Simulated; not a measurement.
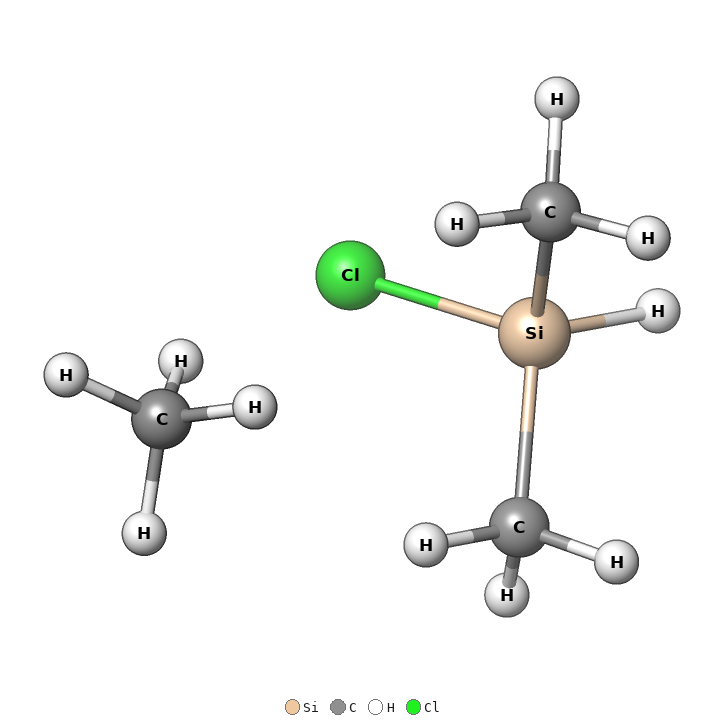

The computed structure is the end point of a PBE0-D4/def2-TZVP optimisation. Level of theory: RKS PBE0-D4/def2-TZVP.

What is the dispersion correction?

−26.2 kJ/mol.

What is the harmonic zero-point energy?

340.2 kJ/mol.

Give the dipole moment at this level.

2.03 D.

Run time: the PBE0-D4/def2-TZVP vibrational analysis behind this (16 atoms in its input) took 6.7 min (wall time) on 8 threads of Intel Xeon at 2.5 GHz. The host was shared, and the program was a development build.
